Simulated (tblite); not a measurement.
## Geometry relaxation, with input and output: As28H14

As28H14, computed with GFN2-xTB geometry optimisation, gas phase (tblite 0.8.0).

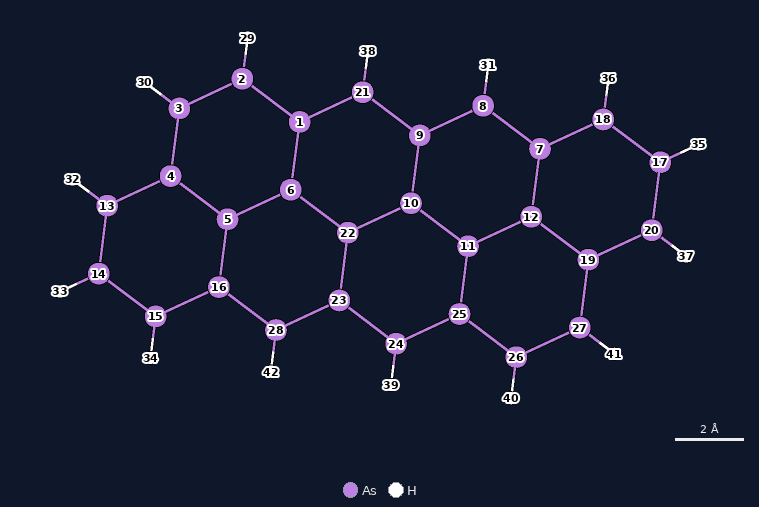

*The structure as given in the input (ball-and-stick view, seen at a tilt; atoms are numbered from 1 in the order of the input).*

Bond lengths as drawn: As–As 2.49 to 2.51 Å and As–H 1.52 to 1.53 Å.

Summary:

```csv
quantity,value
outcome,converged
total energy,−2012.2900 eV
HOMO,−8.55 eV
LUMO,−5.54 eV
point group,Ci
dipole moment,0.00 D
hardware,"4 CPU threads, shared host"
wall time,41 s (CPU time 54 s)
peak memory,0.17 GiB
```

Input:
```
{"job": {"kind": "relax", "xc": "GFN2-xTB", "basis": "xTB"}, "charge": 0, "multiplicity": 1}
As    -2.685700     2.587200    -0.701600
As    -4.487500     3.627300     0.693100
As    -6.272900     2.586700    -0.699000
As    -6.278800     0.522200     0.693800
As    -4.485300    -0.519000    -0.696600
As    -2.693900     0.517300     0.697400
As     4.484400     2.590700    -0.703300
As     2.694000     3.627400     0.701500
As     0.899600     2.586900    -0.700400
As     0.894100     0.517000     0.701600
As     2.688500    -0.519000    -0.702100
As     4.481800     0.515800     0.700000
As    -8.075200    -0.517100    -0.695000
As    -8.069600    -2.589600     0.697300
As    -6.280300    -3.619600    -0.699800
As    -4.486200    -2.588400     0.706300
As     8.072200     2.590900    -0.699100
As     6.277000     3.621300     0.699000
As     6.277500    -0.516000    -0.697500
As     8.074600     0.518700     0.702700
As    -0.899200     3.628500     0.701500
As    -0.897800    -0.516300    -0.700200
As    -0.893500    -2.584400     0.706600
As     0.892700    -3.629000    -0.701500
As     2.691100    -2.586400     0.700900
As     4.478200    -3.625600    -0.697500
As     6.278800    -2.586700     0.699300
As    -2.691200    -3.624100    -0.698800
H     -4.483700     4.884400    -0.153200
H     -7.367600     3.219100     0.154600
H      2.694200     4.884600    -0.152300
H     -9.164300     0.113100     0.151400
H     -9.163400    -3.218600    -0.153100
H     -6.276000    -4.885300     0.154900
H      9.163600     3.220500     0.147900
H      6.278600     4.886200    -0.154100
H      9.161600    -0.111700    -0.155300
H     -0.896000     4.886500    -0.153800
H      0.898000    -4.887900     0.151100
H      4.479500    -4.880600     0.152400
H      7.368600    -3.221000    -0.147400
H     -2.684700    -4.889600     0.154900
```

The first line tells a small driver script what to run in tblite; the rest is the geometry in Å.

Launched with:
```bash
OMP_NUM_THREADS=4 python <driver script> task.json out
```

Output:
```
step      E/eV     max force
  0   -2011.58770    1.196
  1   -2011.81338    0.758
  2   -2012.03102    0.322
  3   -2012.06101    0.190
  4   -2012.07257    0.188
  5   -2012.11758    0.278
  6   -2012.14118    0.267
  7   -2012.16389    0.212
  8   -2012.18179    0.213
  9   -2012.19820    0.153
 10   -2012.20901    0.148
 11   -2012.21862    0.166
 12   -2012.22962    0.216
 13   -2012.24248    0.205
 14   -2012.25291    0.158
 15   -2012.25874    0.121
 16   -2012.26217    0.089
 17   -2012.26445    0.067
 18   -2012.26580    0.064
 19   -2012.26724    0.059
 20   -2012.26856    0.063
 21   -2012.27068    0.083
 22   -2012.27380    0.102
 23   -2012.27694    0.099
 24   -2012.27950    0.073
 25   -2012.28109    0.052
 26   -2012.28222    0.053
 27   -2012.28320    0.049
 28   -2012.28413    0.050
 29   -2012.28506    0.055
 30   -2012.28609    0.050
 31   -2012.28706    0.046
 32   -2012.28773    0.040
 33   -2012.28807    0.022
 34   -2012.28828    0.024
 35   -2012.28855    0.028
 36   -2012.28885    0.032
 37   -2012.28915    0.035
 38   -2012.28941    0.027
 39   -2012.28959    0.023
 40   -2012.28975    0.027
 41   -2012.28987    0.021
 42   -2012.28996    0.011
```

Trajectory as extended XYZ (Å, eV, eV/Å), 2 of the 24 frames kept, from step=0 to step=42:
```
42
Properties=species:S:1:pos:R:3:forces:R:3 step=0 energy=-2011.58770
As   -2.6857    2.5872   -0.7016   -0.0740   0.2990   0.9850
As   -4.4875    3.6273    0.6931   -0.1590  -0.6520  -0.5490
As   -6.2729    2.5867   -0.6990    0.5570  -0.0280   0.5620
As   -6.2788    0.5222    0.6938   -0.4640   0.3190  -0.8330
As   -4.4853   -0.5190   -0.6966    0.1280  -0.3200   0.7310
As   -2.6939    0.5173    0.6974    0.1590  -0.2380  -0.9020
As    4.4844    2.5907   -0.7033    0.3330   0.2820   1.1020
As    2.6940    3.6274    0.7015    0.0540  -0.2970  -0.5630
As    0.8996    2.5869   -0.7004    0.0370   0.3060   0.9180
As    0.8941    0.5170    0.7016    0.4830   0.2210  -0.6940
As    2.6885   -0.5190   -0.7021   -0.1390   0.2600   0.9530
As    4.4818    0.5158    0.7000   -0.1330   0.3340  -0.7900
As   -8.0752   -0.5171   -0.6950    0.2530  -0.3630   0.6290
As   -8.0696   -2.5896    0.6973    0.5010   0.2030  -0.7550
As   -6.2803   -3.6196   -0.6998   -0.1580   0.6910   0.8400
As   -4.4862   -2.5884    0.7063   -0.3320  -0.3190  -1.1040
As    8.0722    2.5909   -0.6991   -0.5560  -0.2310   0.7810
As    6.2770    3.6213    0.6990    0.2030  -0.7050  -0.8310
As    6.2775   -0.5160   -0.6975    0.4790  -0.3480   0.9050
As    8.0746    0.5187    0.7027   -0.2260   0.3590  -0.7380
As   -0.8992    3.6285    0.7015    0.0290  -0.5650  -0.4620
As   -0.8978   -0.5163   -0.7002   -0.4560  -0.2250   0.6810
As   -0.8935   -2.5844    0.7066   -0.0770  -0.3130  -0.9300
As    0.8927   -3.6290   -0.7015    0.0250   0.5840   0.4760
As    2.6911   -2.5864    0.7009   -0.0050  -0.2950  -1.0040
As    4.4782   -3.6256   -0.6975    0.2550   0.6510   0.5800
As    6.2788   -2.5867    0.6993   -0.6620   0.0690  -0.5830
As   -2.6912   -3.6241   -0.6988   -0.0550   0.2460   0.6240
H    -4.4837    4.8844   -0.1532   -0.0370   0.3860  -0.2450
H    -7.3676    3.2191    0.1546   -0.3380   0.1260   0.2110
H     2.6942    4.8846   -0.1523   -0.0200   0.0500  -0.0050
H    -9.1643    0.1131    0.1514   -0.0720   0.0380   0.0550
H    -9.1634   -3.2186   -0.1531   -0.1050  -0.1130  -0.0840
H    -6.2760   -4.8853    0.1549    0.0650  -0.1940   0.1310
H     9.1636    3.2205    0.1479    0.1270   0.1320   0.1060
H     6.2786    4.8862   -0.1541   -0.0750   0.2070  -0.1420
H     9.1616   -0.1117   -0.1553    0.0410  -0.0240  -0.0070
H    -0.8960    4.8865   -0.1538    0.0360   0.3380  -0.2040
H     0.8980   -4.8879    0.1511   -0.0440  -0.3450   0.2120
H     4.4795   -4.8806    0.1524    0.0340  -0.3910   0.2360
H     7.3686   -3.2210   -0.1474    0.3780  -0.1490  -0.2580
H    -2.6847   -4.8896    0.1549    0.0090   0.0140  -0.0340
42
Properties=species:S:1:pos:R:3:forces:R:3 step=42 energy=-2012.28996
As   -2.7451    2.6765   -0.5978   -0.0010   0.0000   0.0000
As   -4.6117    3.6843    0.6539    0.0020   0.0010  -0.0060
As   -6.3896    2.6420   -0.6535    0.0020  -0.0020   0.0100
As   -6.4196    0.5285    0.6154    0.0000   0.0060   0.0000
As   -4.5821   -0.5209   -0.6937    0.0060   0.0040   0.0040
As   -2.7588    0.5184    0.6608    0.0020   0.0070  -0.0040
As    4.5703    2.6642   -0.5897   -0.0020   0.0010   0.0010
As    2.7534    3.7124    0.7145   -0.0030   0.0040  -0.0040
As    0.9140    2.6832   -0.5662   -0.0020  -0.0040  -0.0070
As    0.9157    0.5169    0.6813   -0.0090  -0.0050   0.0040
As    2.7586   -0.5172   -0.6600   -0.0040  -0.0070   0.0030
As    4.5820    0.5217    0.6945   -0.0050  -0.0040  -0.0040
As   -8.2218   -0.5393   -0.6583   -0.0060  -0.0080   0.0040
As   -8.2018   -2.6128    0.6114    0.0010   0.0000  -0.0100
As   -6.4242   -3.6807   -0.6629    0.0000   0.0010   0.0050
As   -4.5705   -2.6633    0.5908    0.0010   0.0000   0.0000
As    8.2015    2.6133   -0.6122   -0.0010  -0.0020   0.0100
As    6.4250    3.6814    0.6632   -0.0020  -0.0010  -0.0050
As    6.4188   -0.5281   -0.6152    0.0010  -0.0040   0.0000
As    8.2219    0.5397    0.6578    0.0040   0.0090  -0.0040
As   -0.9295    3.7134    0.7199    0.0020   0.0010  -0.0020
As   -0.9157   -0.5156   -0.6800    0.0080   0.0030  -0.0050
As   -0.9139   -2.6824    0.5672    0.0020   0.0050   0.0070
As    0.9292   -3.7123   -0.7198   -0.0030   0.0000   0.0020
As    2.7445   -2.6756    0.5979    0.0050  -0.0010   0.0000
As    4.6116   -3.6833   -0.6540   -0.0050   0.0010   0.0050
As    6.3890   -2.6413    0.6538    0.0000   0.0010  -0.0100
As   -2.7535   -3.7120   -0.7127    0.0040  -0.0040   0.0030
H    -4.5850    4.9181   -0.2724    0.0020   0.0000  -0.0020
H    -7.4783    3.2275    0.2656    0.0080  -0.0020   0.0050
H     2.7544    4.9354   -0.2334    0.0000   0.0090   0.0010
H    -9.2752    0.0873    0.2770    0.0090  -0.0050  -0.0010
H    -9.2768   -3.2255   -0.3040   -0.0030  -0.0020  -0.0030
H    -6.4084   -4.8987    0.2796   -0.0090   0.0020  -0.0040
H     9.2769    3.2259    0.3026    0.0040   0.0020   0.0030
H     6.4086    4.8993   -0.2793    0.0100  -0.0020   0.0040
H     9.2749   -0.0870   -0.2775   -0.0080   0.0040   0.0000
H    -0.9234    4.9440   -0.2187   -0.0010   0.0010  -0.0010
H     0.9230   -4.9428    0.2188    0.0010  -0.0020   0.0010
H     4.5846   -4.9176    0.2715   -0.0020   0.0000   0.0030
H     7.4775   -3.2264   -0.2657   -0.0070   0.0010  -0.0040
H    -2.7546   -4.9345    0.2359    0.0010  -0.0090  -0.0010
```

Hardware: 4 threads of Arm Neoverse N1. The machine was shared with other jobs.
